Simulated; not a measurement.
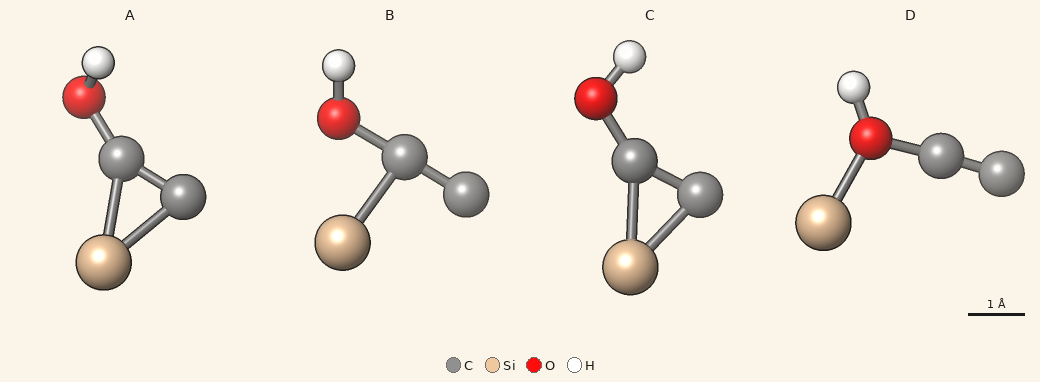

4 geometries from one relaxation of C$_{2}$HOSi (multiplicity 2), in shuffled order. Style: ball-and-stick. Shown from a free direction.



These are results of UKS PBE-D4/def2-SVP, not measurements. Settings: force threshold 0.03 eV/Å; at most 250 steps.

**Order the frames from highest to lowest energy.**

D, B, A, C. They are steps 0, 5, 9, 17, at +453.8 kJ/mol, +232.4 kJ/mol, +26.1 kJ/mol relative to the last. Over 15 accepted moves (17 points after the start) the energy falls by 453.8 kJ/mol. Largest force component: 8.7 eV/Å at the start, 0.0058 eV/Å at the end. The line search rejected the trial steps at points 13, 16 of the run, counted from 0. The largest move after the best rigid fit is that of the Si atom, 1.46 Å. By element the largest moves are Si 1.46 Å, H 0.87 Å, C 0.86 Å, O 0.77 Å. Among the contacts that change: C–Si 3.410 → 1.846 Å, O–Si 1.770 → 3.098 Å, C–Si 2.497 → 1.918 Å, C–C 1.154 → 1.340 Å. New bonds form, among them: C–Si (3.41 → 1.85 Å). Bonds break, among them: O–Si (1.77 → 3.10 Å). Among the angles between lasting bonds that change: C–C–O 177.5° → 148.6°, C–O–H 121.8° → 108.5°. Cost: 28 s on 2 threads of Intel Xeon 6975P-C, with other jobs on the host.
